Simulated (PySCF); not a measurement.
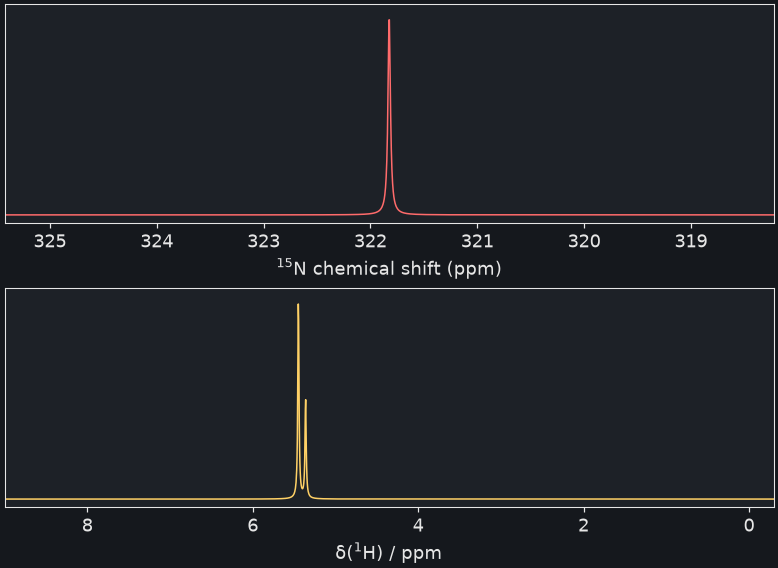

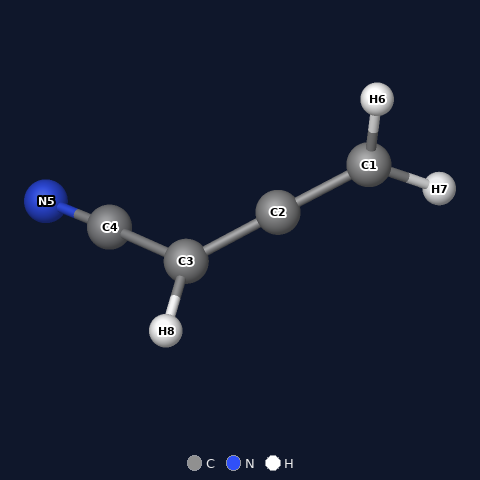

Spectrum and numbered structure of C₄H₃N (cyanoallene), SMILES C=C=CC#N. GIAO shifts, PBE0/pcSseg-2 in PySCF 2.14.0, at a PBE0-D3(BJ)/def2-TZVP geometry (no frequency check), against NH₃ for ¹⁵N and TMS for ¹H computed at the same level (¹⁵N: a single molecule, while the usual scales start at liquid NH₃ or nitromethane; multiply bonded nitrogen can come out tens of ppm too deshielded). Gas phase, fully decoupled, line heights follow the number of nuclei, widths are arbitrary (no quadrupolar broadening); values of one conformer, averaged over methyl-type rotors and exact or near symmetry.

> Where does the ¹⁵N line lie?

At 321.8 ppm (N5).

> Assign the ¹H signals to the numbered atoms.

```
δ (ppm)  nuclei   atoms
   5.45       2  H6, H7
   5.36       1      H8
```

Timing: the PBE0/pcSseg-2 NMR shielding run behind this (8 atoms in its input) needed 12 s of wall time on one thread of Intel Xeon 6975P-C, with a peak memory of 0.77 GiB. The host was shared with other jobs.
